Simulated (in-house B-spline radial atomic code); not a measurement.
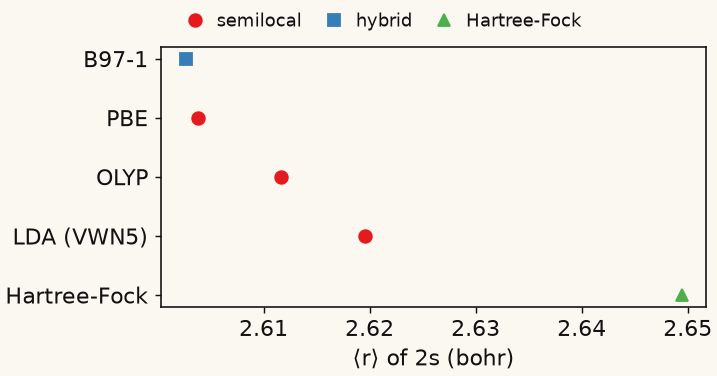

System: atomic beryllium (Be), configuration [He] 2s2. All runs are non-relativistic, spin-polarised and spherical, computed with an in-house B-spline radial code. Hartree-Fock is the average over the configuration. The plot shows the mean radius (bohr) of the 2s orbital by 5 methods.

**How much do the methods differ, and in which order?**

The most compact is B97-1 (2.603) and the most diffuse Hartree-Fock (2.649), a spread of 1.8 %. In order (bohr): B97-1 (2.603), PBE (2.604), OLYP (2.612), LDA (VWN5) (2.620), Hartree-Fock (2.649).

Run times: 5 timed runs behind this took 0.03 to 0.13 s of wall time each (median 0.03 s), on one thread (processor not recorded).
